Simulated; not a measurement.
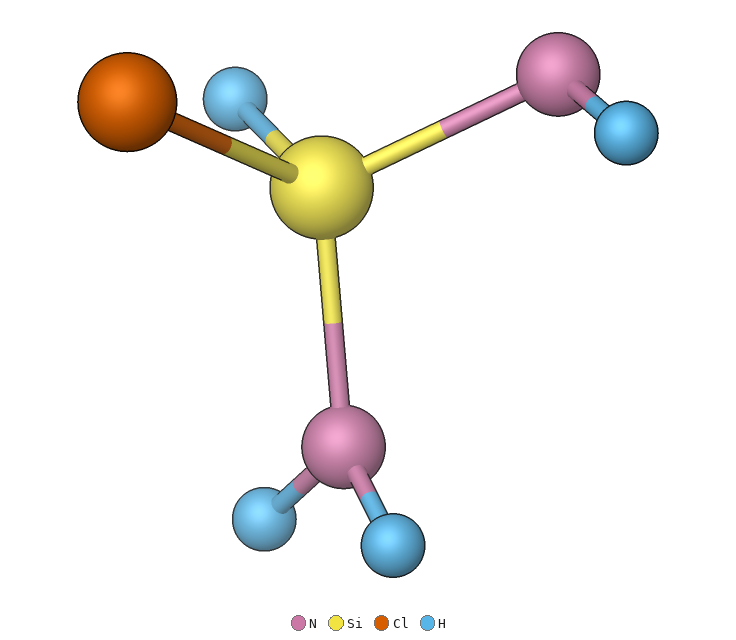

Starting geometry of the run.

Input:

```yaml
crystal:
  periodic: [false, false, false]
  atoms:
    - {symbol: N, position_ang: [-0.425431, 1.190431, -1.263463]}
    - {symbol: Si, position_ang: [-0.492547, -0.179672, -0.197627]}
    - {symbol: N, position_ang: [1.038003, -0.583504, 0.410060]}
    - {symbol: Cl, position_ang: [-1.881258, 0.350650, 1.242392]}
    - {symbol: H, position_ang: [-0.047889, 2.036255, -0.831971]}
    - {symbol: H, position_ang: [-1.015186, -1.368082, -0.894478]}
    - {symbol: H, position_ang: [1.318135, -1.544435, 0.514173]}
    - {symbol: H, position_ang: [1.598374, 0.041357, 0.965112]}
basis:
  gaussian: {orbitals: "6-31G*"}
magnetization: {spin_polarized: true, initial_magnetization: 1}
hamiltonian: {xc: {name: BLYP}}
md: {timestep: 0.5 fs, n_steps: 20, ensemble: nvt_nose_hoover, temperature: 1500, initial_velocities: maxwell_boltzmann, seed: 311}
```

It was started with:

```sh
dft run in.yaml --threads 4 --pin off --events-out ev --progress --plain --max-ram 10444MiB
```

Result (its end):

```
mean field -23443.01181459 eV, -861.5147939422 hartree, gradient 1.8e-5 eV, S^2 0.752596; 2 other end points of the search recorded, 0 dependent functions left out
the calculation of the forces begins
reference -23443.01211080 eV, -861.5148048275 hartree; 25, 24 occupied and 51, 52 virtual orbitals, 969 factors
md step    20: t =    10.00 fs  T =   625.0 K  F+E_penalty+E_count = -23443.01181459 eV  E_kin = 0.484723 eV  conserved = -23442.52835418 eV  (47 SCF iters)
Total energy: -23443.01211080 eV, -861.5148048275 hartree
Atom 0 at    -0.499730     1.252114    -1.256800 Å, force     0.229103    -0.542388     0.291981 eV/Å
Atom 1 at    -0.518857    -0.189362    -0.203344 Å, force     0.466108    -2.058758    -2.690071 eV/Å
Atom 2 at     0.984126    -0.619699     0.484412 Å, force     0.108066     0.528477    -0.663565 eV/Å
Atom 3 at    -1.788156     0.341913     1.190339 Å, force    -2.380370     1.124849     2.640342 eV/Å
Atom 4 at    -0.234832     1.965204    -0.552622 Å, force     0.199883     0.709554    -0.206755 eV/Å
Atom 5 at    -1.226176    -1.359068    -0.816467 Å, force     0.448899     0.125477    -0.273831 eV/Å
Atom 6 at     1.374573    -1.413335     0.961217 Å, force    -0.131111    -0.861181    -0.024934 eV/Å
Atom 7 at     1.179776     0.195369     1.024883 Å, force     1.059422     0.973970     0.926833 eV/Å
Dipole moment:     0.436551    -0.097697     0.453523 e Å
```

Self-consistency was reached.

Cost: the run behind this (8 atoms in its input) took 24 s (wall time) on 4 threads of Arm Neoverse V1. The host was shared, and the program was a development build.
